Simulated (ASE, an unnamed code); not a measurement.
## Random rock-salt alloy of CaS and PbS (64 atoms) in motion

Wanted: a short trajectory of random rock-salt alloy of CaS and PbS (64 atoms) with its pair distributions.

Program: the unnamed code. Level of theory: Kohn-Sham DFT, PBE, PAW (set soft_2), plane waves. Results are calculated unless marked as measured.

### 1. The starting structure

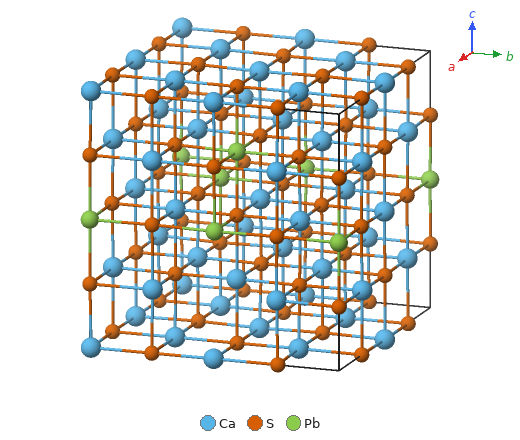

The starting structure, seen slightly off an axis (calcium blue, sulfur orange, lead green). Some periodic images of atoms are drawn too.

The cell holds 64 atoms: 28 Ca, 32 S and 4 Pb. Its edges and angles: a = 11.442 Å, b = 11.442 Å, c = 11.442 Å, α = 90.0°, β = 90.0°, γ = 90.0°. It derives from CaS (rock-salt) and PbS, repeated 2×2×2. Rock-salt CaS, 2 x 2 x 2 conventional cells, 4 of 32 Ca sites given to Pb at random (x = 0.125), lattice by Vegard's rule (a = 5.721 Å); not relaxed, displaced by a Gaussian of 0.02 Å.

Limits known from the start: The host structure and its lattice constant were typed by rule, without a check against the phase diagram. The Brillouin zone is sampled at Γ only, in a cell whose shortest periodic width is 11 Å. The levels lack spin–orbit coupling, which is large for the heavy elements here.

### 2. Dynamics started at 300 K

A Nosé–Hoover thermostat steers the temperature while disturbing the dynamics little. The time step is 2.0 fs.

input.yaml reads:

```yaml
crystal:
  lattice:
    - [11.4416, 0.0, 0.0]
    - [0.0, 11.4416, 0.0]
    - [0.0, 0.0, 11.4416]
  atoms:
    - { symbol: Ca, position: [0.00097, 0.0046, 0.00049] }
    - { symbol: S, position: [0.25058, 0.0029, 0.99925] }
    - { symbol: Ca, position: [0.9997, 0.25124, 0.24902] }
    - { symbol: S, position: [0.25232, 0.2483, 0.2474] }
    - { symbol: Ca, position: [0.24917, 0.99898, 0.25243] }
    - { symbol: S, position: [0.99996, 0.99994, 0.24781] }
    - { symbol: Ca, position: [0.24803, 0.24854, 0.00027] }
    - { symbol: S, position: [0.00122, 0.24888, 0.00083] }
    - { symbol: Pb, position: [0.0023, 0.00012, 0.49934] }
    - { symbol: S, position: [0.24719, 0.99747, 0.49755] }
    - { symbol: Ca, position: [0.99839, 0.24932, 0.75013] }
    - { symbol: S, position: [0.24639, 0.24995, 0.74901] }
    - { symbol: Ca, position: [0.25041, 0.00166, 0.74646] }
    - { symbol: S, position: [0.99886, 0.99973, 0.74991] }
    - { symbol: Pb, position: [0.25173, 0.25073, 0.50043] }
    - { symbol: S, position: [0.00104, 0.25008, 0.50123] }
    - { symbol: Ca, position: [0.00042, 0.49682, 0.00131] }
    - { symbol: S, position: [0.24842, 0.50145, 0.99698] }
    - { symbol: Ca, position: [0.99686, 0.74816, 0.25052] }
    - { symbol: S, position: [0.25249, 0.74834, 0.25109] }
    - { symbol: Ca, position: [0.24894, 0.49907, 0.25164] }
    - { symbol: S, position: [0.00389, 0.4995, 0.25181] }
    - { symbol: Ca, position: [0.25043, 0.75165, 0.99923] }
    - { symbol: S, position: [0.99943, 0.75406, 0.00069] }
    - { symbol: Pb, position: [0.99776, 0.49968, 0.49692] }
    - { symbol: S, position: [0.25478, 0.49897, 0.50016] }
    - { symbol: Ca, position: [0.99892, 0.7496, 0.75232] }
    - { symbol: S, position: [0.24687, 0.75099, 0.7495] }
    - { symbol: Ca, position: [0.25066, 0.49862, 0.75006] }
    - { symbol: S, position: [0.99833, 0.49713, 0.74817] }
    - { symbol: Ca, position: [0.25008, 0.75087, 0.49926] }
    - { symbol: S, position: [0.9998, 0.75027, 0.50004] }
    - { symbol: Ca, position: [0.50176, 0.00125, 0.99953] }
    - { symbol: S, position: [0.74804, 0.99877, 0.99983] }
    - { symbol: Ca, position: [0.499, 0.24821, 0.25107] }
    - { symbol: S, position: [0.74997, 0.25117, 0.24881] }
    - { symbol: Ca, position: [0.74787, 0.00061, 0.25099] }
    - { symbol: S, position: [0.50005, 0.00103, 0.24816] }
    - { symbol: Ca, position: [0.7486, 0.2499, 0.00125] }
    - { symbol: S, position: [0.49836, 0.2511, 0.00214] }
    - { symbol: Ca, position: [0.50017, 0.9989, 0.49736] }
    - { symbol: S, position: [0.7515, 0.99783, 0.50092] }
    - { symbol: Ca, position: [0.49894, 0.24863, 0.75128] }
    - { symbol: S, position: [0.75263, 0.25098, 0.75201] }
    - { symbol: Ca, position: [0.7482, 0.00072, 0.75107] }
    - { symbol: S, position: [0.5003, 0.00048, 0.74825] }
    - { symbol: Ca, position: [0.7479, 0.25118, 0.49953] }
    - { symbol: S, position: [0.49783, 0.25045, 0.4988] }
    - { symbol: Ca, position: [0.50132, 0.49788, 0.9986] }
    - { symbol: S, position: [0.75094, 0.4999, 0.00088] }
    - { symbol: Ca, position: [0.50133, 0.75022, 0.25212] }
    - { symbol: S, position: [0.74848, 0.74964, 0.24859] }
    - { symbol: Ca, position: [0.74814, 0.49686, 0.24976] }
    - { symbol: S, position: [0.49613, 0.50338, 0.24812] }
    - { symbol: Ca, position: [0.75378, 0.74827, 0.003] }
    - { symbol: S, position: [0.49885, 0.75059, 0.00219] }
    - { symbol: Ca, position: [0.49972, 0.50084, 0.50089] }
    - { symbol: S, position: [0.75206, 0.49922, 0.49935] }
    - { symbol: Ca, position: [0.50237, 0.74969, 0.74988] }
    - { symbol: S, position: [0.75101, 0.74822, 0.74939] }
    - { symbol: Pb, position: [0.75254, 0.49988, 0.74777] }
    - { symbol: S, position: [0.50095, 0.50061, 0.74787] }
    - { symbol: Ca, position: [0.74893, 0.75227, 0.49997] }
    - { symbol: S, position: [0.50126, 0.7473, 0.50004] }
kpoints:
  mp_grid: { grid: [1, 1, 1] }
hamiltonian:
  xc: pbe
scf:
  occupations: { method: gaussian, width: 0.025 }
output:
  forces: true
md:
  timestep: 2.0
  n_steps: 109
  ensemble: nvt_nose_hoover
  temperature: 300
  initial_velocities: maxwell_boltzmann
  seed: 3439
```

Run with:

```sh
$ dft run input.yaml --threads 4 --pin off --max-ram 8192MiB --backend cpu --events-out ev --progress --plain --runs-dir out
```

Numbers of over 12 decimals in the logs are rounded to 6 here.

The log of the run:

```text
Warning: md: disabling space-group detection — thermal motion breaks the input geometry's symmetry, so no spatial operation reduces the k-mesh or symmetrises the density; time reversal is kept, so that k and −k are solved as one point where they differ and the mesh holds both, and exact exchange and, on two spinor components, a DFT+U term hold to it where the run has them: [...]
Engine: dft, aarch64-unknown-linux-gnu
Pseudopotentials: kind: paw
Pseudopotential: Ca, paw, valence charge 10, recommended cutoff 420 eV (normal), Ca.paw
Pseudopotential: S, paw, valence charge 6, recommended cutoff 420 eV (normal), S.paw
Pseudopotential: Pb, paw, valence charge 14, recommended cutoff 420 eV (normal), Pb.paw
[... 5 lines on functional and potentials left out ...]
Crystal: 64 atoms, lattice volume = 1497.822 Å³
Basis set: ecut = 420 eV, 29279 PW (Γ), exchange–correlation on 160×160×160 points (8 copies of the dense FFT grid, shifted against one another)
Bands: 328, of which v1, the nominal top of the filled ones, is band 264 counted from 1 (263 counted from 0)
Symmetry: 1 space group operations
k-points: 1
[... 7 lines on functional and potentials left out ...]
Initial density: superposition of atomic densities (neutral atoms: chi_scale 0, normalization atom), corrected by the library's trained network
Initial wavefunctions: pseudopotential atomic-orbital guess
Functional: x = pbe(κ = 0.804, μ = 0.219515), c = pbe(β = 0.066725)
SCF iter   1: F=—  HF=-127487.096201 eV  |F-HF|=—  |Δ(HF+E_count)|=         —  Δρ=2.28e-3  dr2=1.05e-1  ethr=1.77e-3  ⟨swp⟩=13.0  Hψ=1996  notcnv=0  defer=15
preconditioner: auto → Resta (q_TF=auto, 2.293 Å⁻¹)  ε∞=3.8  [insulator: Δε(μ)=1.703 eV  Ē_g=10.028 eV  σ=0.025 eV  W_gap=1.00  n_scr=304 (ndim 8)  ℏωp=16.7 eV  f_vac=0.000  D(μ)=0.00/eV (n_scr^D=0)  ε∞_Penn≈3.8]
SCF iter   2: F=—  HF=-127487.085340 eV  |F-HF|=—  |Δ(HF+E_count)|=   1.09e-2  Δρ=1.14e-3  dr2=1.96e-2  ethr=1.99e-5  ⟨swp⟩=2.0  Hψ=517  notcnv=0  defer=54
SCF iter   3: F=—  HF=-127487.084170 eV  |F-HF|=—  |Δ(HF+E_count)|=   1.17e-3  Δρ=3.22e-4  dr2=1.75e-3  ethr=3.72e-6  ⟨swp⟩=2.0  Hψ=402  notcnv=0  defer=54
SCF iter   4: F=—  HF=-127487.084292 eV  |F-HF|=—  |Δ(HF+E_count)|=   1.22e-4  Δρ=6.13e-5  dr2=9.03e-5  ethr=3.31e-7  ⟨swp⟩=2.0  Hψ=424  notcnv=0  defer=54
SCF iter   5: F=—  HF=-127487.088530 eV  |F-HF|=—  |Δ(HF+E_count)|=   4.24e-3  Δρ=2.19e-5  dr2=7.08e-6  ethr=1.71e-8  ⟨swp⟩=3.0  Hψ=535  notcnv=0  defer=54
SCF iter   6: F=—  HF=-127487.088641 eV  |F-HF|=—  |Δ(HF+E_count)|=   1.11e-4  Δρ=4.93e-6  dr2=6.70e-7  ethr=1.34e-9  ⟨swp⟩=2.0  Hψ=424  notcnv=0  defer=54
SCF iter   7: F=-127487.088642 eV  HF=-127487.088642 eV  |F-HF|=2.11e-8  |Δ(HF+E_count)|=   7.49e-8  Δρ=1.64e-6  dr2=5.15e-8  ethr=1.21e-11  ⟨swp⟩=6.0  Hψ=1160  notcnv=0
SCF 1 converged in 7 iterations: F = -127487.088642 eV  dr2 = 5.15e-8
  greatest PAW one-centre occupation: 0.995 electrons in one spin orbital (limit 2), on the Ca atom at site 56 (counted from 0), in its partial waves of l = 0
md step     0: t =     0.00 fs  T =   300.0 K  F+E_penalty+E_count = -127487.08864158 eV  E_kin = 2.443014 eV  conserved = -127484.64562760 eV  (7 SCF iters)
[... from here on, the SCF cycles and remarks between the steps are left out ...]
md step     1: t =     2.00 fs  T =   295.7 K  F+E_penalty+E_count = -127487.05392695 eV  E_kin = 2.408371 eV  conserved = -127484.64555905 eV  (6 SCF iters)
md step     2: t =     4.00 fs  T =   289.9 K  F+E_penalty+E_count = -127487.00594133 eV  E_kin = 2.360503 eV  conserved = -127484.64547328 eV  (6 SCF iters)
md step     3: t =     6.00 fs  T =   282.5 K  F+E_penalty+E_count = -127486.94609283 eV  E_kin = 2.300850 eV  conserved = -127484.64537259 eV  (6 SCF iters)
md step     4: t =     8.00 fs  T =   274.0 K  F+E_penalty+E_count = -127486.87603249 eV  E_kin = 2.231102 eV  conserved = -127484.64525903 eV  (6 SCF iters)
md step     5: t =    10.00 fs  T =   264.4 K  F+E_penalty+E_count = -127486.79761751 eV  E_kin = 2.153157 eV  conserved = -127484.64513415 eV  (3 SCF iters)
md step     6: t =    12.00 fs  T =   254.1 K  F+E_penalty+E_count = -127486.71287159 eV  E_kin = 2.069078 eV  conserved = -127484.64500150 eV  (3 SCF iters)
md step     7: t =    14.00 fs  T =   243.3 K  F+E_penalty+E_count = -127486.62394117 eV  E_kin = 1.981045 eV  conserved = -127484.64486532 eV  (3 SCF iters)
md step     8: t =    16.00 fs  T =   232.3 K  F+E_penalty+E_count = -127486.53304695 eV  E_kin = 1.891310 eV  conserved = -127484.64472862 eV  (3 SCF iters)
md step     9: t =    18.00 fs  T =   221.3 K  F+E_penalty+E_count = -127486.44242939 eV  E_kin = 1.802140 eV  conserved = -127484.64459393 eV  (3 SCF iters)
md step    10: t =    20.00 fs  T =   210.7 K  F+E_penalty+E_count = -127486.35428773 eV  E_kin = 1.715753 eV  conserved = -127484.64446384 eV  (6 SCF iters)
md step    11: t =    22.00 fs  T =   200.7 K  F+E_penalty+E_count = -127486.27071375 eV  E_kin = 1.634252 eV  conserved = -127484.64434222 eV  (2 SCF iters)
md step    12: t =    24.00 fs  T =   191.5 K  F+E_penalty+E_count = -127486.19362137 eV  E_kin = 1.559559 eV  conserved = -127484.64423548 eV  (3 SCF iters)
md step    13: t =    26.00 fs  T =   183.4 K  F+E_penalty+E_count = -127486.12467474 eV  E_kin = 1.493340 eV  conserved = -127484.64415040 eV  (2 SCF iters)
md step    14: t =    28.00 fs  T =   176.5 K  F+E_penalty+E_count = -127486.06522093 eV  E_kin = 1.436953 eV  conserved = -127484.64408914 eV  (3 SCF iters)
md step    15: t =    30.00 fs  T =   170.9 K  F+E_penalty+E_count = -127486.01622972 eV  E_kin = 1.391382 eV  conserved = -127484.64405275 eV  (2 SCF iters)
md step    16: t =    32.00 fs  T =   166.7 K  F+E_penalty+E_count = -127485.97824897 eV  E_kin = 1.357189 eV  conserved = -127484.64404416 eV  (2 SCF iters)
md step    17: t =    34.00 fs  T =   163.9 K  F+E_penalty+E_count = -127485.95137967 eV  E_kin = 1.334500 eV  conserved = -127484.64406404 eV  (3 SCF iters)
md step    18: t =    36.00 fs  T =   162.5 K  F+E_penalty+E_count = -127485.93527463 eV  E_kin = 1.323002 eV  conserved = -127484.64411042 eV  (2 SCF iters)
md step    19: t =    38.00 fs  T =   162.3 K  F+E_penalty+E_count = -127485.92916322 eV  E_kin = 1.321962 eV  conserved = -127484.64417979 eV  (2 SCF iters)
md step    20: t =    40.00 fs  T =   163.4 K  F+E_penalty+E_count = -127485.93190194 eV  E_kin = 1.330282 eV  conserved = -127484.64426728 eV  (6 SCF iters)
md step    21: t =    42.00 fs  T =   165.4 K  F+E_penalty+E_count = -127485.94204787 eV  E_kin = 1.346564 eV  conserved = -127484.64436687 eV  (2 SCF iters)
md step    22: t =    44.00 fs  T =   168.1 K  F+E_penalty+E_count = -127485.95794972 eV  E_kin = 1.369200 eV  conserved = -127484.64447219 eV  (3 SCF iters)
md step    23: t =    46.00 fs  T =   171.5 K  F+E_penalty+E_count = -127485.97784853 eV  E_kin = 1.396468 eV  conserved = -127484.64457662 eV  (3 SCF iters)
[...]
md step   102: t =   204.00 fs  T =   247.2 K  F+E_penalty+E_count = -127485.72203207 eV  E_kin = 2.013220 eV  conserved = -127484.64395276 eV  (3 SCF iters)
md step   103: t =   206.00 fs  T =   249.6 K  F+E_penalty+E_count = -127485.72818619 eV  E_kin = 2.032975 eV  conserved = -127484.64389132 eV  (2 SCF iters)
md step   104: t =   208.00 fs  T =   252.3 K  F+E_penalty+E_count = -127485.73615945 eV  E_kin = 2.054653 eV  conserved = -127484.64383495 eV  (3 SCF iters)
md step   105: t =   210.00 fs  T =   255.3 K  F+E_penalty+E_count = -127485.74664178 eV  E_kin = 2.078938 eV  conserved = -127484.64378878 eV  (2 SCF iters)
md step   106: t =   212.00 fs  T =   258.7 K  F+E_penalty+E_count = -127485.76014807 eV  E_kin = 2.106338 eV  conserved = -127484.64375932 eV  (3 SCF iters)
md step   107: t =   214.00 fs  T =   262.4 K  F+E_penalty+E_count = -127485.77693711 eV  E_kin = 2.137109 eV  conserved = -127484.64375208 eV  (2 SCF iters)
md step   108: t =   216.00 fs  T =   266.6 K  F+E_penalty+E_count = -127485.79694800 eV  E_kin = 2.171186 eV  conserved = -127484.64376956 eV  (2 SCF iters)
md step   109: t =   218.00 fs  T =   271.2 K  F+E_penalty+E_count = -127485.81976203 eV  E_kin = 2.208149 eV  conserved = -127484.64380874 eV  (6 SCF iters)
SCF converged after 6 iterations
Free energy (F): -127485.819762 eV
Harris-Foulkes:  -127485.819762 eV  (|F-HF|=1.53e-8)
Internal energy: -127485.819762 eV  (E = F + TS)
E sigma→0 (E₀):  -127485.819762 eV
Fermi energy:    7.693686 eV
--- Per-component energies (eV) ---
  E_band       = -3983.975205
  E_kinetic    = 12412.194410
  E_local      = -28209.050585  (includes V_loc(G=0)·N_el)
  E_nonlocal   = 4081.956115
  E_hartree    = 9604.088914
  E_xc         = -7888.366010
  E_vxc        = -8192.271265  (∫ρ·V_xc dr)
  E_paw        = -84855.766775  (= ΣΔE_a)
  E_vpaw       = -3284.982573  (= ΣTr[D̂ρ^β])
  E_aug_tail   = 0.000071  (compensation charges beyond the density's cutoff)
  E_ewald      = -32630.875902
  E_smearing   = -0.000000  (= −TS)
  E_closure    = 0.000000  (closes the sum)
  Σ components = -127485.819762   (vs F -127485.819762, Δ=0.00e0)
--- Forces (eV/Å), atoms counted from 1 ---
  atom   1  Ca    -0.19077232    -0.49928007    -0.16860033
  atom   2  S     -0.33539738     0.29552259    -0.29167341
  atom   3  Ca    -0.03978465    -0.28370907    -0.48647147
  atom   4  S      0.28486541     0.22439724     0.01254921
  atom   5  Ca     0.32359423     0.36498968    -0.45651009
  atom   6  S      0.26678100     0.02653871     0.71576604
  atom   7  Ca    -0.29585141    -0.13114890    -0.22895359
  atom   8  S     -0.15124795     0.44803321     0.00371950
  atom   9  Pb     0.12030550     0.18161723     0.13634424
  atom  10  S     -0.23470357    -0.17552077     0.62377616
  atom  11  Ca     0.30598383    -0.00702140     0.42278597
  atom  12  S      0.19298274     0.68649592    -0.26568863
  atom  13  Ca    -0.19632158     0.15323705     0.03586726
  atom  14  S     -0.35002063    -0.08884501    -0.67286476
[...]
atom  63  Ca    -0.18052183     0.07692094    -0.04370109
  atom  64  S     -0.14265456    -0.16992179    -0.03452186
  max |Σ_I F_I| component: 1.16e-4 eV/Å
--- MD trajectory: 109 steps, t = 0.0 → 218.0 fs ---
  final state: T = 271.2 K   F+E_penalty+E_count = -127485.81976203 eV   E_kin = 2.208149 eV
  conserved energy: peak-to-peak 1.876e-3 eV (2.930e-5 eV/atom) over 218.0 fs
```

Elapsed: 13 min, on 4 threads of Arm Neoverse V1, shared host; peak memory 1.8 GiB; 51 min of CPU time.

The program notes that it switched symmetry off.

Rows from the run:

| time (fs) | T (K) | potential (meV/atom) | conserved (meV/atom) |
| --- | --- | --- | --- |
| 0.0 | 300 | 0.0 | 0.00 |
| 14.0 | 243 | 7.3 | 0.01 |
| 30.0 | 171 | 16.8 | 0.02 |
| 44.0 | 168 | 17.7 | 0.02 |
| 58.0 | 193 | 15.6 | 0.01 |
| 72.0 | 202 | 15.7 | 0.02 |
| 88.0 | 210 | 16.5 | 0.02 |
| 102.0 | 220 | 16.6 | 0.02 |
| 116.0 | 225 | 17.1 | 0.02 |
| 130.0 | 230 | 17.4 | 0.02 |
| 146.0 | 238 | 17.7 | 0.02 |
| 160.0 | 225 | 20.3 | 0.02 |
| 174.0 | 213 | 22.9 | 0.03 |
| 188.0 | 227 | 22.3 | 0.02 |
| 204.0 | 247 | 21.4 | 0.03 |
| 218.0 | 271 | 19.8 | 0.03 |

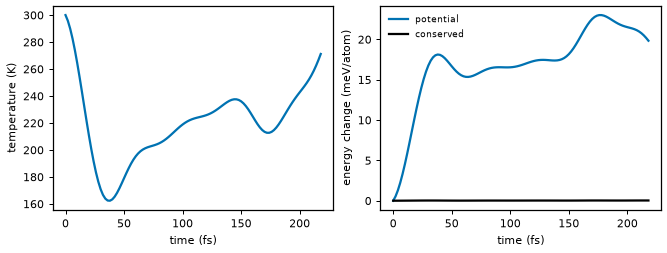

Temperature and energies against time.

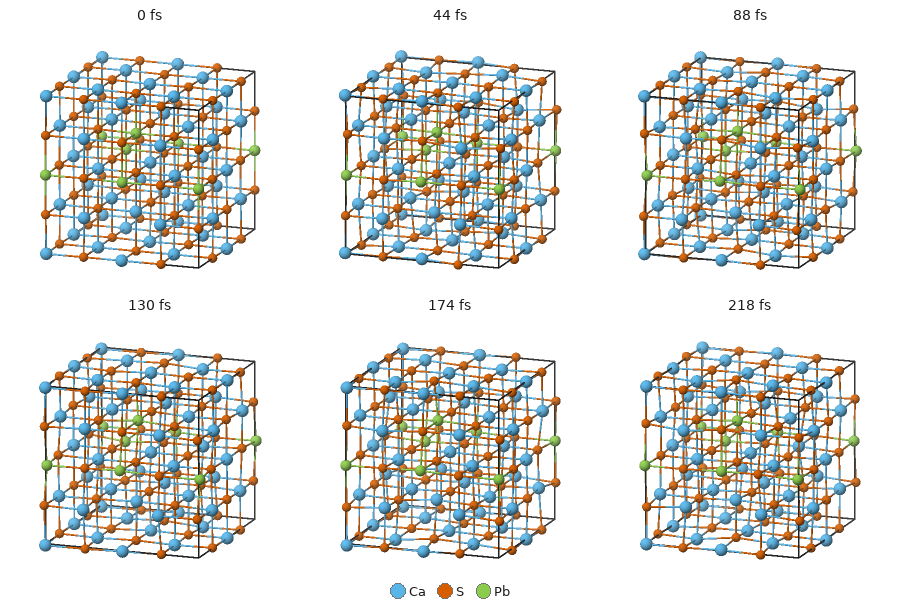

6 frames of the run.

Mean square displacement from the first frame to the last: Ca 0.016 Å², S 0.030 Å², Pb 0.031 Å².

Mean square displacement against time lag:

| time lag (fs) | Ca (Å²) | Pb (Å²) | S (Å²) |
| --- | --- | --- | --- |
| 2.0 | 4.3e-5 | 1.4e-5 | 7.7e-5 |
| 10.0 | 0.00105 | 3.4e-4 | 0.00188 |
| 20.0 | 0.00397 | 0.00132 | 0.00714 |
| 28.0 | 0.00732 | 0.00253 | 0.0132 |
| 32.0 | 0.00923 | 0.00325 | 0.0166 |
| 42.0 | 0.0144 | 0.00537 | 0.0255 |
| 50.0 | 0.0187 | 0.00733 | 0.0323 |
| 60.0 | 0.0237 | 0.0100 | 0.0394 |
| 68.0 | 0.0274 | 0.0123 | 0.0432 |
| 78.0 | 0.0312 | 0.0151 | 0.0452 |
| 82.0 | 0.0324 | 0.0162 | 0.0452 |
| 92.0 | 0.0348 | 0.0189 | 0.0431 |
| 100.0 | 0.0360 | 0.0209 | 0.0400 |
| 110.0 | 0.0366 | 0.0231 | 0.0351 |

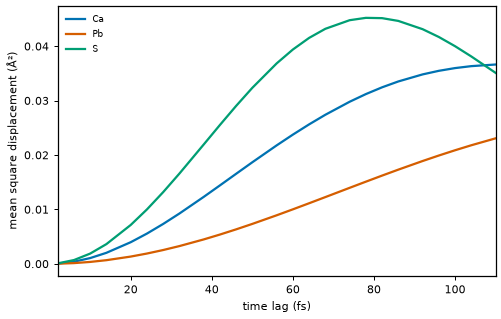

Mean square displacement, plotted against time lag.

Over the second half of 218 fs the temperature averages 232 K with swings of 14 K r.m.s. The conserved energy stays within 0.029 meV/atom, peak to peak. From first frame to last Pb has the largest mean square displacement, 0.031 Å² at the end; the farthest move is 0.30 Å. The mean temperature of 232 K lies well off the 300 K of the input, so the thermostat hasn't yet brought the run to equilibrium. The run spans 0.22 ps, too short for its means to be equilibrium values.

(Continued in part 2 of 2.)

[Logs are printed without paths, hosts, clocks, repeated set-up lines and the standing remarks that a program may print on its own settings, such as how far it seeks lower states.]

[Hosts, paths, dates, database ids (printed as entryN), source tags and the programs' standing remarks are cut or masked in the printed files.]
